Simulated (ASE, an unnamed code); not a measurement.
# Electronic structure of random wurtzite alloy of AlN and GaN (72 atoms)

What does DFT give for random wurtzite alloy of AlN and GaN (72 atoms) as built?

Calculated with the unnamed code; Kohn-Sham DFT, PBEsol, PAW (set soft_2), plane waves.

## Step 1: Starting point

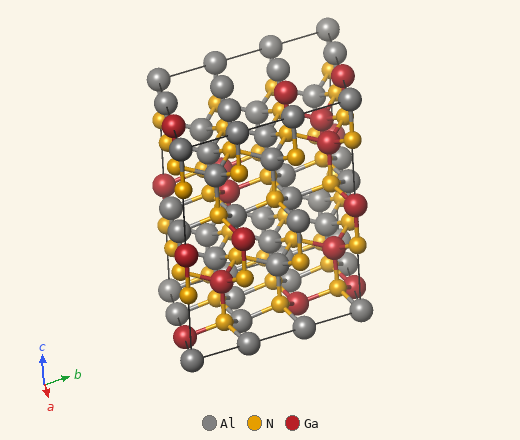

The starting structure, seen slightly off an axis (aluminium grey, nitrogen orange, gallium red). Bonds to atoms that aren't drawn are left out. Some periodic images of atoms are drawn too.

The cell holds 72 atoms: 27 Al, 36 N and 9 Ga. Cell: a = 9.394 Å, b = 9.394 Å, c = 10.066 Å, α = 90.0°, β = 90.0°, γ = 120.0°. It derives from AlN (wurtzite) and GaN, repeated 3×3×2. Wurtzite AlN, 3 x 3 x 2 conventional cells, 9 of 36 Al sites given to Ga at random (x = 0.250), lattice by Vegard's rule (a = 3.131 Å, c = 5.033 Å); not relaxed, displaced by a Gaussian of 0.02 Å.

As a file:

```xyz
72
Lattice="9.3939 0.0000 0.0000 -4.6970 8.1354 0.0000 0.0000 0.0000 10.0656" Properties=species:S:1:pos:R:3 pbc="T T T"
Al    0.0067    0.0172    0.0108
N    -0.0149    1.8314    0.6042
Al   -0.0002    1.8074    2.4973
N     9.3558    0.0129    3.1050
Ga    0.0060    0.0132    5.0238
N    -0.0258    1.8261    5.6372
Al   -0.0129    1.8221    7.5211
N     0.0060    0.0386    8.1398
Al    7.8076    2.7367    0.0045
N    -1.6100    4.4928    0.6023
Al   -1.5839    4.5121    2.5012
N     7.8112    2.7218    3.1243
Ga   -1.5700    2.7480    4.9968
N    -1.5699    4.5133    5.6446
Al   -1.5901    4.4915    7.5484
N     7.8161    2.7252    8.1423
Al    6.2354    5.4097   10.0386
N    -3.1278    7.2208    0.5830
Al   -3.1504    7.2349    2.5551
N     6.2421    5.4065    3.1100
Al    6.2188    5.4010    5.0590
N    -3.1269    7.2297    5.6554
Al   -3.1050    7.2414    7.5398
N    -3.1323    5.4535    8.1203
Al    3.1630    0.0086    0.0056
N     3.1544    1.8120    0.5943
Al    3.1296    1.8475    2.4979
N    -1.5853    8.1257    3.1352
Al   -1.5534    8.1195    5.0537
N     3.1487    1.7843    5.6139
Al    3.1403    1.8061    7.5394
N     3.1163    0.0002    8.1703
Al    1.6013    2.7057   10.0595
N     1.5648    4.5418    0.6143
Al    1.5764    4.4932    2.5070
N     1.5594    2.7404    3.1467
Ga    1.5846    2.7304    5.0547
N     1.5849    4.5739    5.6296
Al    1.6055    4.5525    7.5683
N     1.5763    2.7312    8.1187
Al   -0.0345    5.4215   10.0540
N    -0.0010    7.2309    0.6502
Al   -0.0135    7.2091    2.5171
N    -0.0142    5.4224    3.1115
Al   -0.0045    5.4146    5.0355
N    -0.0304    7.2260    5.6487
Ga    0.0065    7.2539    7.5371
N     0.0200    5.4484    8.1417
Ga    6.2817    0.0281    0.0182
N     6.2763    1.8319    0.5681
Ga    6.2766    1.8095    2.4995
N     1.5900    8.1201    3.1355
Al    6.2560    0.0311    5.0595
N     6.2219    1.8374    5.6595
Al    6.3145    1.7943    7.5849
N     6.2635    0.0287    8.1515
Al    4.6895    2.7093   10.0478
N     4.6871    4.5209    0.6240
Al    4.6792    4.5027    2.5076
N     4.7101    2.7058    3.1037
Al    4.6849    2.7061    5.0005
N     4.7008    4.5412    5.6416
Al    4.6791    4.5141    7.5377
N     4.6874    2.6972    8.1644
Ga    3.1214    5.4221    0.0161
N     3.1342    7.2908    0.5980
Ga    3.1290    7.2115    2.5105
N     3.1502    5.4152    3.1145
Al    3.1594    5.3764    5.0619
N     3.1567    7.2249    5.5951
Ga    3.1221    7.2377    7.5364
N     3.1127    5.4155    8.1500
```

Limits known from the start: The host structure and its lattice constant were typed by rule, without a check against the phase diagram. Only the Γ point is sampled, in a cell whose shortest periodic width is 8 Å.

## Step 2: Plane-wave single point

One self-consistent run at the given positions yields energy and forces.

input.yaml

```yaml
crystal:
  lattice:
    - [9.3939, 0.0, 0.0]
    - [-4.69695, 8.13536, 0.0]
    - [0.0, 0.0, 10.0656]
  atoms:
    - { symbol: Al, position: [0.00177, 0.00212, 0.00107] }
    - { symbol: "N", position: [0.11097, 0.22512, 0.06003] }
    - { symbol: Al, position: [0.11106, 0.22216, 0.2481] }
    - { symbol: "N", position: [0.99674, 0.00159, 0.30848] }
    [... 62 atom lines left out ...]
    - { symbol: Ga, position: [0.77631, 0.88644, 0.24941] }
    - { symbol: "N", position: [0.66816, 0.66564, 0.30942] }
    - { symbol: Al, position: [0.66676, 0.66087, 0.50289] }
    - { symbol: "N", position: [0.78008, 0.88808, 0.55586] }
    - { symbol: Ga, position: [0.77718, 0.88966, 0.74873] }
    - { symbol: "N", position: [0.66419, 0.66568, 0.80969] }
kpoints:
  mp_grid: { grid: [1, 1, 1] }
hamiltonian:
  xc: pbesol
scf:
  occupations: { method: fermi_dirac, width: 0.05 }
output:
  forces: true
  stress: true
  populations: true
  dos:
    method: { smearing: { sigma: 0.08 } }
    de: 0.1
    projected: { site_lists: { Al: [Al], Ga: [Ga], "N": ["N"] } }
  eigenvalues: true
  write_density: true
  write_potential: true
  volumetric_format: npy
```

On the command line:

```bash
$ dft run input.yaml --threads 8 --pin off --max-ram 15872MiB --backend cpu --events-out ev --progress --plain --runs-dir out
```

Numbers of over 12 decimals in the logs are rounded to 6 here.

Log:

```text
Engine: dft, aarch64-unknown-linux-gnu
Pseudopotentials: kind: paw
Pseudopotential: Al, paw, valence charge 3, recommended cutoff 420 eV (normal), Al.paw
Pseudopotential: N, paw, valence charge 5, recommended cutoff 420 eV (normal), N.paw
Pseudopotential: Ga, paw, valence charge 13, recommended cutoff 420 eV (normal), Ga.paw
[... 3 lines on functional and potentials left out ...]
Crystal: 72 atoms, lattice volume = 769.241 Å³
Basis set: ecut = 420 eV, 14937 PW (Γ), exchange–correlation on 128×128×144 points (8 copies of the dense FFT grid, shifted against one another)
Bands: 261, of which v1, the nominal top of the filled ones, is band 189 counted from 1 (188 counted from 0)
Symmetry: 1 space group operations
Space group: P1 (ITA 1), of the structure as read, at distance tolerance 9.2e-5 Å
k-points: 1
[... 10 lines on functional and potentials left out ...]
Initial density: superposition of atomic densities (neutral atoms: chi_scale 0, normalization atom), corrected by the library's trained network
Initial wavefunctions: pseudopotential atomic-orbital guess
Functional: x = pbesol(κ = 0.804, μ = 0.123457), c = pbesol(β = 0.046)
SCF iter   1: F=—  HF=-61561.167039 eV  |F-HF|=—  |Δ(HF+E_count)|=         —  Δρ=7.53e-3  dr2=4.05e-1  ethr=1.77e-3  ⟨swp⟩=6.0  Hψ=1053  notcnv=0  defer=53
preconditioner: auto → Resta (q_TF=auto, 2.424 Å⁻¹)  ε∞=4.2  [insulator: Δε(μ)=3.365 eV  Ē_g=14.537 eV  σ=0.050 eV  W_gap=1.00  n_scr=198 (ndim 8)  ℏωp=26.0 eV  f_vac=0.000  D(μ)=0.00/eV (n_scr^D=0)  ε∞_Penn≈4.2]
SCF iter   2: F=—  HF=-61561.048803 eV  |F-HF|=—  |Δ(HF+E_count)|=   1.18e-1  Δρ=1.70e-3  dr2=2.11e-2  ethr=1.07e-4  ⟨swp⟩=2.0  Hψ=372  notcnv=0  defer=67
SCF iter   3: F=—  HF=-61561.045543 eV  |F-HF|=—  |Δ(HF+E_count)|=   3.26e-3  Δρ=7.49e-4  dr2=4.44e-3  ethr=5.58e-6  ⟨swp⟩=2.0  Hψ=258  notcnv=0  defer=67
SCF iter   4: F=—  HF=-61561.044892 eV  |F-HF|=—  |Δ(HF+E_count)|=   6.51e-4  Δρ=2.26e-4  dr2=2.96e-4  ethr=1.18e-6  ⟨swp⟩=2.0  Hψ=348  notcnv=0  defer=67
SCF iter   5: F=—  HF=-61561.044789 eV  |F-HF|=—  |Δ(HF+E_count)|=   1.03e-4  Δρ=7.57e-5  dr2=4.42e-5  ethr=7.84e-8  ⟨swp⟩=2.0  Hψ=382  notcnv=0  defer=67
SCF iter   6: F=—  HF=-61561.043791 eV  |F-HF|=—  |Δ(HF+E_count)|=   9.98e-4  Δρ=2.36e-5  dr2=4.59e-6  ethr=1.17e-8  ⟨swp⟩=3.0  Hψ=447  notcnv=0  defer=68
SCF iter   7: F=—  HF=-61561.043790 eV  |F-HF|=—  |Δ(HF+E_count)|=   6.88e-7  Δρ=6.81e-6  dr2=2.96e-7  ethr=1.21e-9  ⟨swp⟩=2.0  Hψ=381  notcnv=0  defer=68
SCF iter   8: F=-61561.043790 eV  HF=-61561.043790 eV  |F-HF|=3.01e-9  |Δ(HF+E_count)|=   2.27e-8  Δρ=1.96e-6  dr2=2.54e-8  ethr=2.65e-11  ⟨swp⟩=21.0  Hψ=2256  notcnv=0
SCF 1 converged in 8 iterations: F = -61561.043790 eV  dr2 = 2.54e-8
  greatest PAW one-centre occupation: 0.996 electrons in one spin orbital (limit 2), on the Ga atom at site 12 (counted from 0), in its partial waves of l = 2
SCF converged after 8 iterations
Free energy (F): -61561.043790 eV
Harris-Foulkes:  -61561.043790 eV  (|F-HF|=3.01e-9)
Internal energy: -61561.043790 eV  (E = F + TS)
E sigma→0 (E₀):  -61561.043790 eV
Fermi energy:    9.555124 eV
--- Per-component energies (eV) ---
  E_band       = 235.124972
  E_kinetic    = 6524.009062
  E_local      = -30611.055059  (includes V_loc(G=0)·N_el)
  E_nonlocal   = 5779.260063
  E_hartree    = 13608.810698
  E_xc         = -3868.977349
  E_vxc        = -4108.295678  (∫ρ·V_xc dr)
  E_paw        = -34285.286470  (= ΣΔE_a)
  E_vpaw       = -4566.412265  (= ΣTr[D̂ρ^β])
  E_aug_tail   = 0.002488  (compensation charges beyond the density's cutoff)
  E_ewald      = -18717.102334
  E_core_change = 9.295112  (= ΣΔE_core)
  E_smearing   = -0.000000  (= −TS)
  E_closure    = 0.000000  (closes the sum)
  Σ components = -61561.043790   (vs F -61561.043790, Δ=0.00e0)
--- Forces (eV/Å), atoms counted from 1 ---
  atom   1  Al     0.22834070     0.01022850    -0.33423492
  atom   2  N      0.45708464     0.10740774    -0.23756400
  atom   3  Al    -0.16428060     0.20923269     0.47251252
  atom   4  N      1.38332624     0.49996729    -0.51898960
  atom   5  Ga     0.06872892    -0.00731382     0.04038705
  atom   6  N      0.44540982     0.13132952     0.49884319
  atom   7  Al     0.26864726     0.09479006     0.49715210
  atom   8  N      0.51977679    -0.07030541     0.37575004
  atom   9  Al     0.53885940    -0.41557008    -0.27333599
  atom  10  N      0.37836450     0.62402787    -0.33098499
  atom  11  Al    -0.02559192     0.34654716     0.40862414
  atom  12  N      1.10260708     0.31250636    -1.26291342
  atom  13  Ga    -0.40939588    -0.64390366     0.64851447
  atom  14  N     -0.10066677     1.16408289     0.18861409
[...]
atom  71  Ga     0.53144871     0.10504039    -0.15457048
  atom  72  N      0.81493644    -0.25809673    -0.35408302
  max |Σ_I F_I| component: 3.46e-5 eV/Å
--- Stress (GPa, compression-positive) ---
        1.132082       0.124920       0.199937
        0.124919       1.118932      -0.235544
        0.199935      -0.235547      -0.065916
  P = ⅓ Tr σ = 0.7284 GPa (7.284 kbar)
--- Band table (eV) ---
  k-point 0: bands = ["-7.6563", "-7.0039", "-6.9715", "-6.8370", [... 245 levels ...], "17.2183", "17.2649", "17.3040", "17.4386", "17.4582", "17.4926", "17.5792", "17.6239", "17.6839", "17.7282", "17.9399", "18.2127"]
--- Löwdin populations: 72 sites ---
  site symbol       q [e]
     0     Al      1.9112
     1      N      6.0105
     2     Al      1.8986
[...]
71      N      5.8922
  spilling = 0.005622 (of n_electrons = 378.000000)
```

It took 4.3 s on 8 threads of Arm Neoverse V2, shared host; peak memory 0.99 GiB; 29 s of CPU time.

Reading the cycles: dr2 is the Hartree energy of the density residual (eV), the measure of convergence; HF is the Harris–Foulkes estimate of the energy, which meets the free energy F at convergence.

The run gave:

```
free energy                                      : -61561.0438 eV
free energy per atom                             : -855.0145 eV/atom
SCF cycles                                       : 8
pressure                                         : 0.7284 GPa
r.m.s. force component                           : 0.5053 eV/Å
longest force                                    : 1.705 eV/Å
Fermi energy                                     : 9.555 eV
gap (highest filled to lowest empty level) : 3.414 eV
spilling of the projection                       : 0.005622
```

Length of the force by element:

| element | coordination | atoms | mean length of the force (eV/Å) | spread | least | most |
| --- | --- | --- | --- | --- | --- | --- |
| Al | all | 27 | 0.741 | 0.338 | 0.166 | 1.59 |
| Ga | all | 9 | 0.531 | 0.273 | 0.0801 | 1.00 |
| N | all | 36 | 0.884 | 0.406 | 0.278 | 1.71 |

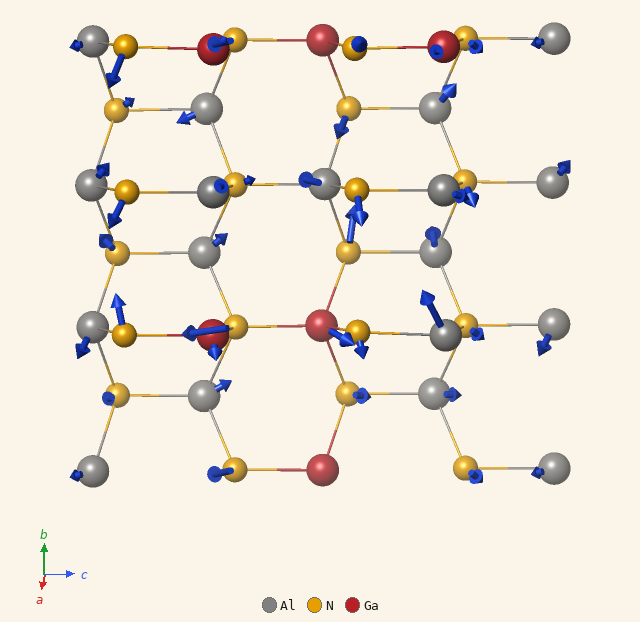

Forces as arrows; the longest in the cell is 1.71 eV/Å. Drawn is a slice 4 Å thick, seen along the normal of the bc plane.

Löwdin charges by element (they lack the spilled electrons, 0.030 e an atom on average):

```csv
element,coordination,atoms,mean charge (e),spread,least,most
Al,all,27,1.09,0.0073,1.08,1.10
Ga,all,9,0.749,0.0058,0.742,0.759
N,all,36,-0.948,0.0605,-1.03,-0.815
```

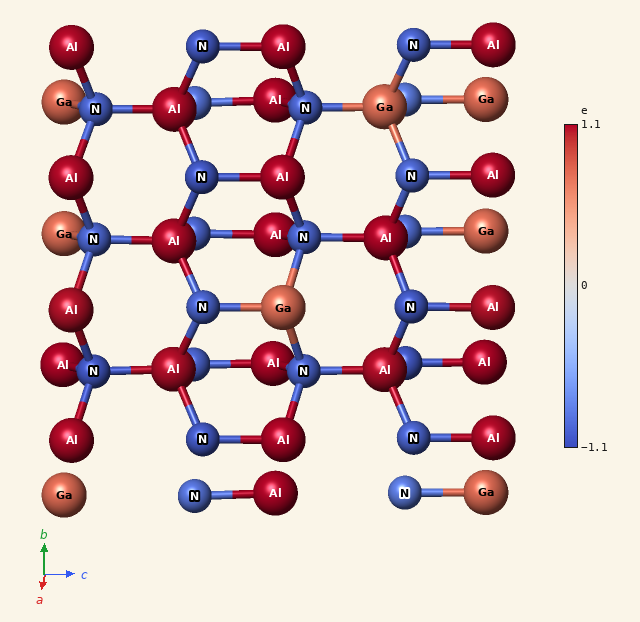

Atoms coloured by Löwdin charge. Drawn is a slice 4 Å thick, seen along the normal of the bc plane. Bonds to atoms that aren't drawn are left out.

Charge against the make-up of the first shell:

```csv
Ga neighbours of N,atoms,mean charge (e)
0,12,-1.01
1,15,-0.948
2,6,-0.881
3,3,-0.817
```

Density of states as counts of states in windows of 1 eV (from the Fermi level), total and the larger projections:

| from (eV) | to (eV) | total | N p | Al p | Al s | Ga p | N s | Ga d |
| --- | --- | --- | --- | --- | --- | --- | --- | --- |
| -14 | -13 | 27.3 | 0.4 | 2.3 | 0.5 | 1.6 | 9.1 | 13.2 |
| -13 | -12 | 1.5 | 0.0 | 0.1 | 0.0 | 0.1 | 0.5 | 0.7 |
| -12 | -9 | 0.0 | 0.0 | 0.0 | 0.0 | 0.0 | 0.0 | 0.0 |
| -9 | -8 | 2.0 | 1.1 | 0.3 | 0.1 | 0.1 | 0.0 | 0.0 |
| -8 | -7 | 14.2 | 8.3 | 0.8 | 0.7 | 0.3 | 0.8 | 0.1 |
| -7 | -6 | 47.6 | 29.7 | 6.6 | 5.7 | 2.4 | 2.0 | 0.3 |
| -6 | -5 | 30.1 | 20.1 | 3.3 | 2.7 | 1.1 | 1.9 | 0.2 |
| -5 | -4 | 12.1 | 9.2 | 1.6 | 0.3 | 0.7 | 0.0 | 0.1 |
| -4 | -3 | 59.1 | 48.4 | 6.5 | 0.5 | 2.4 | 0.4 | 0.3 |
| -3 | -2 | 44.8 | 39.8 | 2.6 | 0.2 | 1.2 | 0.0 | 0.4 |
| -2 | -1 | 6.0 | 5.7 | 0.0 | 0.0 | 0.1 | 0.0 | 0.1 |
| -1 | 1 | 0.0 | 0.0 | 0.0 | 0.0 | 0.0 | 0.0 | 0.0 |
| 1 | 2 | 2.0 | 0.0 | 0.0 | 0.7 | 0.0 | 1.0 | 0.0 |
| 2 | 3 | 1.4 | 0.1 | 0.7 | 0.0 | 0.2 | 0.0 | 0.0 |
| 3 | 4 | 34.4 | 3.0 | 13.8 | 1.4 | 3.9 | 6.7 | 0.0 |
| 4 | 5 | 22.3 | 2.3 | 8.1 | 1.9 | 2.2 | 3.8 | 0.0 |

The curve was stored every 0.10 eV, coarse against its broadening of 0.08 eV, so these counts are rough.

Between -18 and -14 eV lie 133 more states.

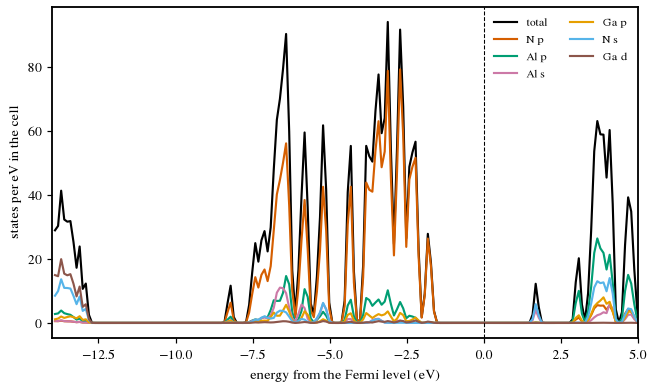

Total and projected density of states, with the broadening of the input.

The levels nearest the highest filled one (over half full), pooled over k-points and spins:

| level less the highest filled one (eV) | occupation |
| --- | --- |
| -0.498 | 2 |
| -0.480 | 2 |
| -0.437 | 2 |
| -0.122 | 2 |
| -0.0906 | 2 |
| 0 | 2 |
| 3.41 | 0 |
| 4.74 | 0 |
| 4.82 | 0 |
| 5.16 | 0 |
| 5.25 | 0 |
| 5.28 | 0 |

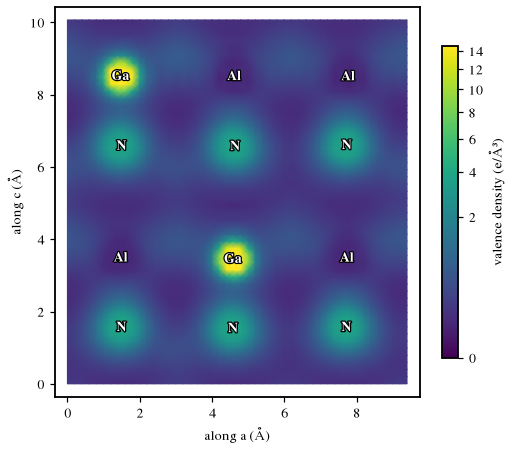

Valence density in the ac plane at fractional y = 0.000, with atoms of Al and N and Ga within 0.2 Å of it. It is the smooth field of the valence electrons, not physical close to the nuclei. The map starts off the cell's origin, so that atoms lie inside it. The colour scale is stretched toward low values.

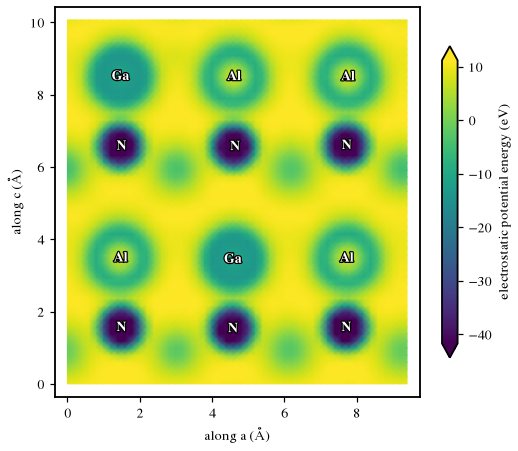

Electrostatic potential energy in the ac plane at fractional y = 0.000, with atoms of Al and N and Ga within 0.2 Å of it. With pseudopotentials it is smooth inside the atoms' cores, unlike the true potential. The map starts off the cell's origin, so that atoms lie inside it.

Mean Löwdin charges: Al +1.09, Ga +0.75, N -0.95 e (they miss 0.56 % of the electrons, so they add up to more than the cell's charge). The charge on N changes by +0.066 e for each Ga neighbour that takes the place of another kind, on average. The largest share in the top eV of filled states is N p (91 % of the projected weight), and in the lowest eV of empty states N s (49 % of the projected weight).

[end of part 1 of 2]

[Logs are printed without paths, hosts, clocks, repeated set-up lines and the standing remarks that a program may print on its own settings, such as how far it seeks lower states.]

[Hosts, paths, dates, database ids (printed as entryN), source tags and the programs' standing remarks are cut or masked in the printed files.]
